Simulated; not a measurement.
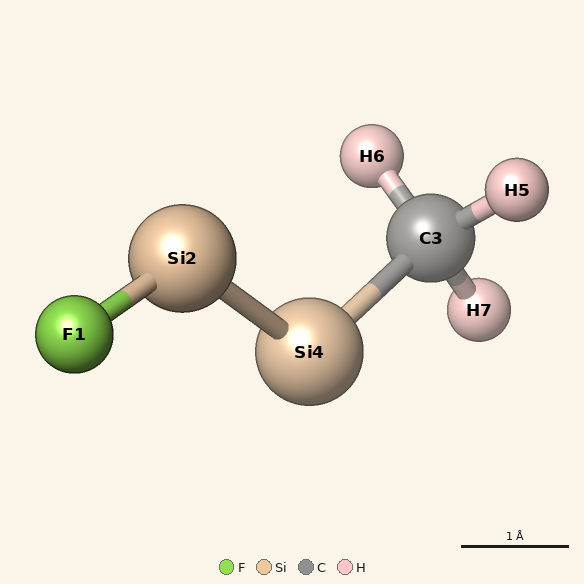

Orthographic view. Distant atoms are faded towards the background colour. The geometry was computed by an optimisation with PBE0-D4/def2-TZVP. No frequency run is at hand to confirm it as a minimum.

Write a Z-matrix (Å, degrees) in the order of the atom numbers, with these reference atoms: 2 to 1; 3 to 2, 1; 4 to 3, 2, 1; 5 to 3, 4, 2; 6 to 3, 5, 4; 7 to 3, 5, 6.

```
F  
Si   1   1.600
C    2   3.516   1   156.5
Si   3   1.891   2    31.5   1     0.5
H    3   1.090   4   112.1   2    64.7
H    3   1.090   5   110.2   4   125.5
H    3   1.095   5   107.9   6   117.4
```

Time and hardware: the PBE0-D4/def2-TZVP run behind this (7 atoms in its input) took 7 s of wall time on 2 threads of AMD EPYC 9R45. The host was shared, so the time is rough. The program was a development build.
